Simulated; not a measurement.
# Hg$_{3}$Os: single-point calculation

- system: Hg$_{3}$Os (R-3, 8 atoms in the cell)
- method: DFT with r2SCAN, PAW plane waves, no spin polarisation

The structure is a generated one, with these elements put on the sites of a known structure type; it need not be a known phase. Figures and captions count atoms from 1; the log counts them from 0 in places.

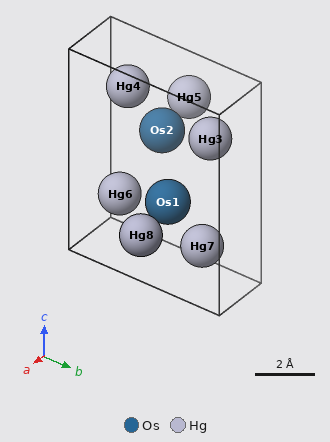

**Figure 1.** The input geometry (spheres-only view of the reduced cell, seen slightly off an axis; atoms are numbered from 1 in the order of the input).

Summary:

| quantity | value |
| --- | --- |
| outcome | converged |
| space group (tolerance 0.01 Å) | R-3 (148) |
| electrons treated | 152 |
| free energy | −105741.6515 eV |
| Fermi energy | 14.188 eV |
| pressure | 39.60 GPa |
| largest force (length of the vector) | 15.864 eV/Å |
| hardware | 1 thread of an x86-64 CPU, shared host |
| wall time | 8.7 min |
| peak memory | 2.2 GiB |

Notes:

Warnings of the run: the structure was made exactly symmetric; the k-point mesh lowers the symmetry that the run can use. Spin–orbit coupling is left out, which matters for Hg and Os. The cell is under a pressure of 40 GPa at this level, so it is not at its equilibrium volume.

Input file:
```yaml
crystal:
  lattice:
    - [2.64259, -2.088357, -5.040914]
    - [-0.000193, 3.368165, -5.040914]
    - [4.311623, 5.456522, 0.0]
  atoms:
    - { symbol: Os, position: [0.1985, 0.603, 0.5955] }
    - { symbol: Os, position: [0.8015, 0.397, 0.4045] }
    - { symbol: Hg, position: [0.4307, 0.8204, 0.2466] }
    - { symbol: Hg, position: [0.7489, 0.1841, 0.2466] }
    - { symbol: Hg, position: [0.067, 0.5023, 0.2466] }
    - { symbol: Hg, position: [0.5693, 0.1796, 0.7534] }
    - { symbol: Hg, position: [0.2511, 0.8159, 0.7534] }
    - { symbol: Hg, position: [0.933, 0.4977, 0.7534] }
  symmetry: { tolerance: 0.0003 }
kpoints:
  mp_grid: { grid: [7, 7, 6], shift: [0, 0, 0] }
  band_path:
    path:
      - [-0.72321234, -0.44640138, -0.22318714]
      - [-0.49999994, 2.353e-05, 1.957e-05]
      - [0.0, 0.0, 0.0]
      - [-0.72321234, -0.36158074, 2.586e-05]
    npoints: 17
magnetization:
  spin_polarized: false
scf:
  occupations: { method: fermi_dirac }
  lower_state_search: "off"
  max_iter: 200
hamiltonian:
  pseudopotentials: { kind: paw }
  xc: r2scan
basis:
  ecutwfc: 500
  fft_grid_basis: typed
output:
  forces: true
  stress: true
  eigenvalues: true
  bader: true
  populations: true
  elf: true
  write_potential: true
  volumetric_format: npy
  dos:
    e_range: [-12, 8]
    de: 0.05
    projected: { site_lists: { Hg: [Hg], Os: [Os] } }
checkpoint:
  read: saved_state
```

What the program printed:
```
Warning: crystal.lattice misses the space group found at crystal.symmetry.tolerance 3.0e-4 in a digit that the deck types, which is why this is a warning: making the lattice exact moves one of its numbers by a whole unit of that number's last typed decimal, or more. The operation that it misses by the most changes a squared length by the fraction 8.57e-5. The run uses the lattice that is a stretch of the typed one, with no rotation, onto the one that keeps every operation to a double's rounding (on a very oblique basis the stretch itself rounds by more); the deck's lattice vector that moved farthest moved by 1.48e-4 Å. To run the lattice as typed, set crystal.symmetry.tolerance under 8.57e-5, the least fraction by which an operation that the lattice misses changes a squared length (the same key also sets how far an atom may lie from its image, so lowering it can lose operations that the atoms keep only within it), or set crystal.symmetry.detect: false (a key that needs symmetry detection or time reversal refuses this as the deck is read). crystal.lattice made exact, in Å and degrees: [[2.642622976670083, -2.0882626433082407, -5.041022495870055], [-9.650041507405685e-5, 3.3681316453738224, -5.041021134477461], [4.311686659500371, 5.456475315590052, -7.762930695360029e-5]]. Pasted over the deck's crystal.lattice, beside positions in fractional coordinates, it runs the same cell (given as lengths and angles, that cell in the form's own orientation, a rigid turn of the misfit's size from the one run here, for which a checkpoint.post_process_only pass over this run's state can be refused: where this run relaxes nothing, give such a pass this deck's own crystal.lattice, as typed; behind a relaxation, as crystal.lattice, the state's own cell, identity.cell in its checkpoint.json), and a matrix so pasted ends this notice, except on a very skew basis of the lattice, where the rounding of the pasted numbers themselves can read as a misfit: the cell is then moved again, and that move is told again. The lattice as run is in this notice's lattice.as_run_ang field (Run.prep()["deck_notices"] in Python, the deck_notice line of an events file, deck_notices of dft run --dry-run=json, or deck_notices in record.json in the deck's checkpoint.write directory).
Warning: crystal.symmetry: narrowed to the stabiliser of the k-point mesh — unitary ops 6 → 2; excluded 4 operations that carry a point of the 7×7×6 mesh (shift [0, 0, 0]) off the mesh (the run samples exactly the mesh kpoints.mp_grid names, as under crystal.symmetry.detect: false, and its converged state has the mesh's symmetry, not the crystal's; ε∞, the Born charges and the force constants of a linear response (`dielectric:` by the response, `phonons.method: dfpt`) are averaged over those of the crystal's operations that the state keeps within a tolerance, where `mesh_tensors`, `unaveraged_element` or `gamma_mean_max_change_ev_ang2` stands beside them; a row that `dielectric.field_direction` solves alone is averaged likewise, with nothing beside; a Γ-centred mesh of equal divisions is mapped onto itself by every operation and keeps the whole group, as does a half-shifted one under kpoints.further_shifts: images)
Engine: dft, x86_64-unknown-linux-gnu
Pseudopotentials: kind: paw
Pseudopotential: Os, paw, valence charge 16, recommended cutoff 500 eV (meta_gga), Os.paw
Pseudopotential: Hg, paw, valence charge 20, recommended cutoff 500 eV (meta_gga), Hg.paw
Functional definition: r2SCAN
  parameter k0 = 0.174
  parameter k1 = 0.065
  parameter a1 = 4.9479
  exchange = r2scan_x(k0 = k0, k1 = k1, a1 = a1)
  correlation = r2scan_c
Crystal: 8 atoms, lattice volume = 191.287 Å³
Basis set: ecut = 500 eV, 4869 PW (Γ), exchange–correlation on 180×180×216 points (64 copies of the dense FFT grid, shifted against one another)
Bands: 92, of which v1, the nominal top of the filled ones, is band 76 counted from 1 (75 counted from 0)
Symmetry: 2 space group operations
k-points: 148 of 294
Non-local potential: Os, projectors of the file, l = 0: 3, l = 1: 2, l = 2: 2, l = 3: 1
Non-local potential: Hg, projectors of the file, l = 0: 3, l = 1: 2, l = 2: 2, l = 3: 1
PAW form: soft (Blöchl's): semilocal exchange-correlation on the pseudo side does not see the compensation charge
PAW frozen core: Os, regenerated for the run's functional (the file was generated under x = pbe(κ = 0.804, μ = 0.2195149727645171), c = pbe(β = 0.06672455060314922))
PAW frozen core: Hg, regenerated for the run's functional (the file was generated under x = pbe(κ = 0.804, μ = 0.2195149727645171), c = pbe(β = 0.06672455060314922))
PAW one-centre angular grid: Os, 590 points (default); XC on 160 Gauss nodes
PAW one-centre angular grid: Hg, 590 points (default); XC on 160 Gauss nodes
Initial density: read from a saved state, or passed on in memory by an earlier SCF of this step, an earlier step, the calling program or the single point that the run made first
Initial wavefunctions: pseudopotential atomic-orbital guess
Functional: x = r2scan, c = r2scan; τ floored in thin density (d = 2e-4 eV/Å³)
iter 1 solved again at ethr=1.55e-6 eV; its pass at ethr=3.10e-3 eV (dr2=2.36e-3 eV) is discarded
SCF iter   1: F=-105741.650623 eV  HF=-105741.638242 eV  |F-HF|=1.24e-2  |Δ(HF+E_count)|=         —  Δρ=1.22e-3  dr2=1.92e-3  dr2_τ=1.32e-3  ethr=1.55e-6  ⟨swp⟩=3.0  Hψ=83425  notcnv=0
preconditioner: auto → LDOS  [metal: Δε(μ)=0.002 eV  Ē_g=10.707 eV  σ=0.100 eV  W_gap=0.01  n_scr=58 (ndim 8)  ℏωp=25.2 eV  f_vac=0.034  D(μ)=5.62/eV (n_scr^D=34)  β→1.0]
SCF iter   2: F=-105741.651328 eV  HF=-105741.651686 eV  |F-HF|=3.58e-4  |Δ(HF+E_count)|=   1.34e-2  Δρ=5.69e-4  dr2=5.76e-4  dr2_τ=1.03e-4  ethr=1.27e-6  ⟨swp⟩=2.0  Hψ=22042  notcnv=0
SCF iter   3: F=-105741.651563 eV  HF=-105741.651600 eV  |F-HF|=3.66e-5  |Δ(HF+E_count)|=   8.64e-5  Δρ=1.70e-4  dr2=7.93e-5  dr2_τ=1.18e-5  ethr=3.79e-7  ⟨swp⟩=2.2  Hψ=21910  notcnv=0
SCF iter   4: F=-105741.651534 eV  HF=-105741.651538 eV  |F-HF|=4.54e-6  |Δ(HF+E_count)|=   6.15e-5  Δρ=5.79e-5  dr2=9.21e-6  dr2_τ=8.79e-7  ethr=5.22e-8  ⟨swp⟩=2.0  Hψ=20189  notcnv=0
SCF iter   5: F=-105741.651538 eV  HF=-105741.651537 eV  |F-HF|=4.77e-7  |Δ(HF+E_count)|=   7.24e-7  Δρ=1.47e-5  dr2=3.26e-7  dr2_τ=9.37e-8  ethr=6.06e-9  ⟨swp⟩=2.0  Hψ=20186  notcnv=0
SCF iter   6: F=-105741.651538 eV  HF=-105741.651538 eV  |F-HF|=1.07e-8  |Δ(HF+E_count)|=   5.92e-7  Δρ=5.46e-6  dr2=6.47e-8  dr2_τ=6.73e-9  ethr=6.58e-11  ⟨swp⟩=10.4  Hψ=88985  notcnv=0
SCF 1 converged in 6 iterations: F = -105741.651538 eV  dr2 = 6.47e-8
  greatest PAW one-centre occupation: 1.002 electrons in one spin orbital (limit 2), on the Os atom at site 1 (counted from 0), in its partial waves of l = 1
```

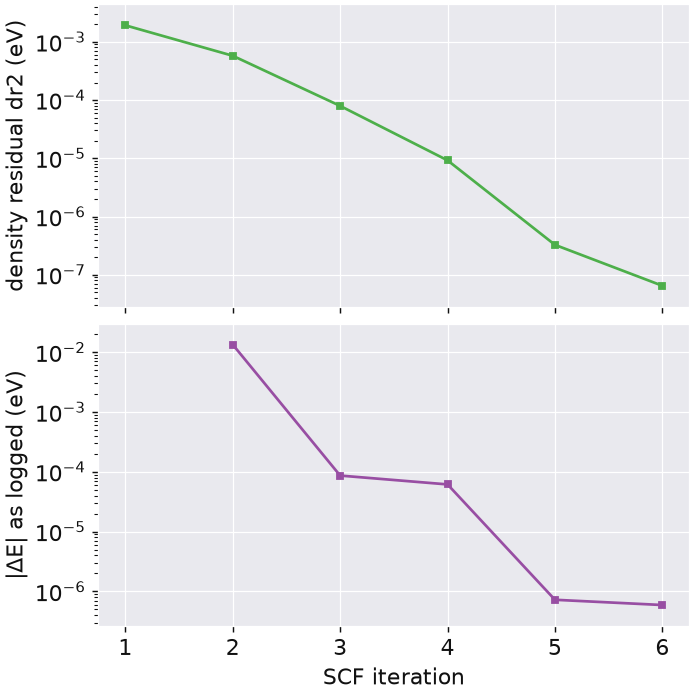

**Figure 2.** Convergence of the self-consistent field: density residual dr2 and size of the energy change against the SCF iteration. The residual falls at every step.

```
NSCF: frozen V_eff on 52 k-points
SCF converged after 6 iterations
Free energy (F): -105741.651538 eV
Harris-Foulkes:  -105741.651538 eV  (|F-HF|=1.07e-8)
Internal energy: -105741.468754 eV  (E = F + TS)
E sigma→0 (E₀):  -105741.560146 eV
Entropy (-TS):   -0.182784 eV (-22.848 meV/atom)
Fermi energy:    14.187959 eV
--- Per-component energies (eV) ---
  E_band       = -3083.506928
  E_kinetic    = 4811.720481
  E_local      = -20861.820785  (includes V_loc(G=0)·N_el)
  E_nonlocal   = 445.236864
  E_hartree    = 8981.746268
  E_xc         = -1767.034789
  E_vxc        = -2385.092105  (∫ρ·V_xc dr)
  E_paw        = -77918.004052  (= ΣΔE_a)
  E_vpaw       = -3216.043642  (= ΣTr[D̂ρ^β])
  E_aug_tail   = 0.002047  (compensation charges beyond the density's cutoff)
  E_vtau       = 158.992300  (kinetic-family band-sum trace: ∫τ·v_τ [+ j·A + Jᵃ·Aᵃ] dr)
  E_ewald      = -19431.651196
  E_core_change = -1.663592  (= ΣΔE_core)
  E_smearing   = -0.182784  (= −TS)
  E_closure    = 0.000000  (closes the sum)
  Σ components = -105741.651538   (vs F -105741.651538, Δ=0.00e0)
--- Forces (eV/Å), atoms counted from 1 ---
  atom   1  Os   -13.70821435    -6.63933307    -4.43579348
  atom   2  Os    13.70821435     6.63933307     4.43579348
  atom   3  Hg    -9.26221104     7.68089353    -1.40257070
  atom   4  Hg    -4.45222189    -8.28630944     7.63322222
  atom   5  Hg     0.28398769    -5.89965869   -10.57656334
  atom   6  Hg     9.26221104    -7.68089353     1.40257070
  atom   7  Hg     4.45222189     8.28630944    -7.63322222
  atom   8  Hg    -0.28398769     5.89965869    10.57656334
  max |Σ_I F_I| component: 0.00e0 eV/Å
--- Stress (GPa, compression-positive) ---
       28.084930     -10.075032      -6.731531
      -10.075032      44.006509      -3.262557
       -6.731530      -3.262558      46.706517
  P = ⅓ Tr σ = 39.5993 GPa (395.993 kbar)
--- Band table (eV; the first three rows and the last of 148) ---
  k-point 0: bands = ["-103.5494", "-103.5493", "-103.5488", "-103.5488", "-103.5486", "-103.5486", "-73.2149", "-73.2145", "-51.7384", "-51.7383", "-51.7378", "-51.7376", "-51.7143", "-51.7133", "-51.2629", "-51.2628", "-51.2620", "-51.2614", "-51.2612", "-51.2603", "-51.2580", "-51.2527", "-51.2523", "-51.2522", "-51.2518", "-51.2516", "-32.4600", "-32.4598", "-32.4498", "-32.4497", "-32.0695", "-32.0688", "4.7865", "4.9490", "4.9491", "5.2016", "5.2017", "5.2406", "5.4126", "5.4126", "5.5603", "5.5603", "5.5857", "5.6413", "6.2253", "6.2253", "6.2392", "6.3240", "6.3241", "6.3629", "6.4335", "6.5190", "6.7040", "6.7041", "6.7267", "6.8118", "6.8993", "6.8994", "6.9473", "7.0866", "7.0867", "7.1041", "7.1043", "9.9922", "10.4655", "10.4655", "10.9491", "10.9492", "11.5134", "12.7511", "12.7805", "12.7806", "12.9132", "12.9133", "14.1061", "14.6610", "14.6611", "15.2679", "15.4810", "15.4811", "16.1425", "16.5821", "16.8925", "16.8926", "17.0824", "17.1507", "17.1507", "21.6444", "21.6445", "23.5210", "23.5211", "23.8049"]
  k-point 1: bands = ["-103.5494", "-103.5493", "-103.5488", "-103.5488", "-103.5486", "-103.5486", "-73.2149", "-73.2145", "-51.7385", "-51.7384", "-51.7376", "-51.7375", "-51.7143", "-51.7134", "-51.2628", "-51.2627", "-51.2619", "-51.2614", "-51.2613", "-51.2604", "-51.2577", "-51.2531", "-51.2524", "-51.2522", "-51.2518", "-51.2516", "-32.4599", "-32.4598", "-32.4498", "-32.4497", "-32.0695", "-32.0688", "4.8550", "4.9543", "4.9544", "5.1872", "5.1873", "5.2396", "5.4019", "5.4019", "5.5290", "5.5775", "5.5775", "5.6909", "6.2236", "6.2236", "6.2771", "6.3527", "6.3718", "6.3719", "6.4917", "6.5112", "6.6835", "6.6836", "6.7453", "6.7991", "6.9177", "6.9177", "6.9460", "7.0159", "7.0160", "7.1263", "7.1263", "9.1954", "10.4214", "10.4214", "10.9821", "10.9822", "12.0624", "12.7072", "12.7072", "12.8483", "13.0612", "13.0613", "14.4007", "14.5840", "14.5841", "15.1485", "15.5964", "15.5965", "15.8768", "16.2824", "16.2824", "16.7463", "17.7083", "18.0351", "18.0351", "20.9793", "20.9793", "22.5714", "23.5640", "23.5640"]
  k-point 2: bands = ["-103.5494", "-103.5493", "-103.5488", "-103.5488", "-103.5486", "-103.5486", "-73.2149", "-73.2145", "-51.7387", "-51.7385", "-51.7375", "-51.7373", "-51.7141", "-51.7135", "-51.2625", "-51.2624", "-51.2616", "-51.2615", "-51.2615", "-51.2606", "-51.2568", "-51.2541", "-51.2524", "-51.2523", "-51.2519", "-51.2517", "-32.4599", "-32.4598", "-32.4498", "-32.4497", "-32.0695", "-32.0687", "4.9664", "4.9665", "4.9892", "5.1564", "5.1564", "5.2452", "5.3876", "5.3876", "5.4745", "5.6079", "5.6079", "5.7360", "6.2323", "6.2324", "6.3613", "6.4304", "6.4576", "6.4577", "6.5004", "6.5912", "6.6598", "6.6599", "6.7560", "6.8163", "6.8966", "6.8966", "6.9206", "6.9800", "6.9800", "7.1004", "7.1005", "8.1203", "10.3466", "10.3467", "11.0388", "11.0389", "12.2682", "12.6546", "12.6547", "13.2357", "13.2708", "13.2709", "14.4849", "14.4850", "14.5519", "15.1045", "15.3974", "15.3975", "16.1946", "16.3285", "16.3285", "17.6056", "18.2275", "19.0059", "19.0060", "20.1907", "20.1908", "21.5890", "21.8334", "22.6255"]
  k-point 147: bands = ["-103.5493", "-103.5493", "-103.5489", "-103.5488", "-103.5487", "-103.5486", "-73.2147", "-73.2146", "-51.7384", "-51.7382", "-51.7379", "-51.7375", "-51.7138", "-51.7137", "-51.2642", "-51.2639", "-51.2626", "-51.2622", "-51.2586", "-51.2584", "-51.2558", "-51.2553", "-51.2529", "-51.2522", "-51.2519", "-51.2515", "-32.4610", "-32.4569", "-32.4530", "-32.4488", "-32.0692", "-32.0690", "4.9414", "5.0227", "5.0475", "5.0856", "5.1336", "5.1929", "5.3421", "5.3888", "5.4791", "5.5289", "5.6801", "5.7714", "6.1436", "6.2622", "6.3474", "6.4311", "6.5120", "6.5664", "6.6155", "6.6686", "6.6930", "6.7955", "6.8036", "6.8892", "6.9290", "6.9424", "6.9707", "7.0644", "7.1104", "7.1626", "7.5572", "7.8319", "9.7211", "9.7769", "10.4067", "10.5222", "12.0660", "12.5444", "12.6544", "12.9006", "13.3532", "13.4770", "13.6168", "13.7331", "14.3396", "14.9058", "15.2890", "15.5000", "16.3571", "17.6374", "17.9703", "18.5255", "19.6231", "20.3186", "20.8757", "21.0863", "21.3012", "21.4062", "22.0515", "22.8904"]
--- Löwdin populations: 8 sites ---
  site symbol       q [e]
     0     Os     16.8235
     1     Os     16.8235
     2     Hg     19.3519
     3     Hg     19.3519
     4     Hg     19.3519
     5     Hg     19.3519
     6     Hg     19.3519
     7     Hg     19.3519
  spilling = 0.014747 (of n_electrons = 152.000000)
--- Bader charges: 8 sites ---
  site symbol  charge [e]  shift [e]
     0     Os      0.1595     0.0045
     1     Os      0.1596     0.0045
     2     Hg     -0.0532     0.0015
     3     Hg     -0.0532     0.0015
     4     Hg     -0.0532     0.0015
     5     Hg     -0.0532     0.0015
     6     Hg     -0.0532     0.0015
     7     Hg     -0.0531     0.0015
  estimated error of the sums over rays = 4.2e-4 e
```

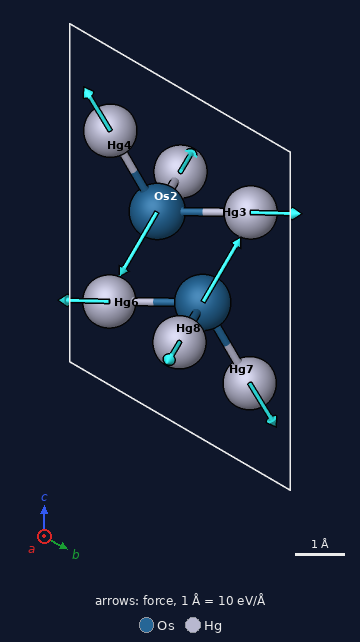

**Figure 3.** Forces on the atoms as teal arrows (ball-and-stick view of the reduced cell, along the a axis; atoms are numbered from 1 in the order of the input). The largest act on Os1, Os2 (15.86 eV/Å); all 6 Hg atoms (12.11 eV/Å). The geometry is not a stationary point of this energy.

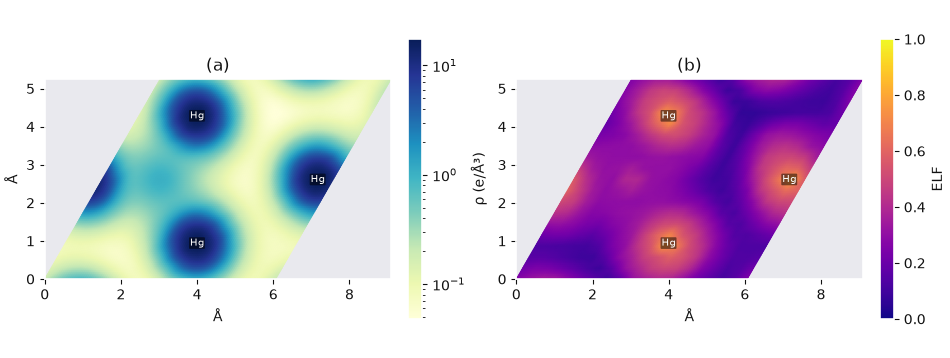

**Figure 4.** (a) valence pseudo-density; (b) electron localisation function on the plane of lattice vectors 1 and 2 of the input at fractional height 0.753 along vector 3, interpolated from points about 0.3 Å apart. The plane passes within 0.2 Å of Hg sites. The density in this plane falls to 0.05 e/Å³ at its lowest. The fields are smooth PAW fields, not the true ones close to the nuclei.
